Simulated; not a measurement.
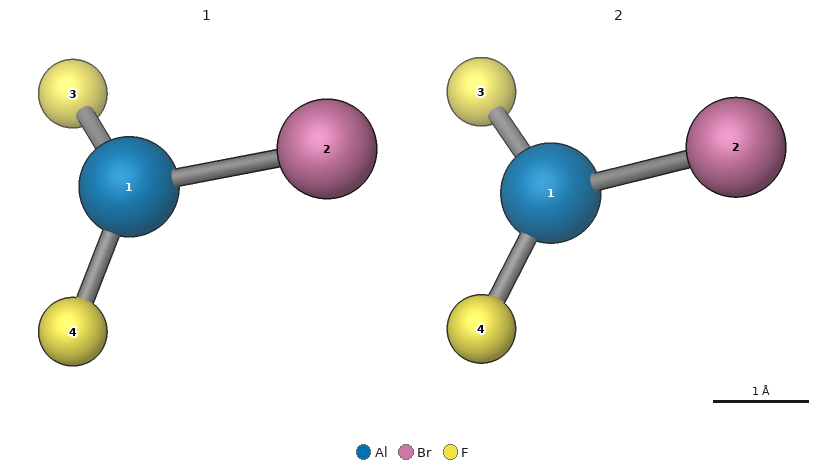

Two geometries of AlBrF₂, drawn at one scale. One is the start of a relaxation, the other its converged end. Style: ball-and-stick. Shown at a tilt.

The calculation used RKS PBE0-D4/def2-TZVP. Set-up: force threshold 0.005 eV/Å; at most 200 steps.

> Which of the two is the end point?

Structure 2 is the relaxed one. The atom that moves furthest after the best rigid fit is Al1 (0.18 Å). Largest moves by element: Al 0.18 Å, F 0.06 Å, Br 0.05 Å. Near-neighbour distances that change, for instance: Al1–Br2 2.258 → 2.216 Å, Al1–F3 1.640 → 1.631 Å. Among the angles between lasting bonds that change: Br2–Al1–F3 118.2° → 120.6°. Over 4 geometry steps the energy falls by 13.4 kJ/mol. The largest force component goes from 1.1 to 0.0041 eV/Å.

A run of the PBE0-D4/def2-TZVP relaxation behind this (4 atoms in its input) took 10 s on 4 threads of Arm Neoverse V1. The host was shared, so the time is rough. The program was a development build.
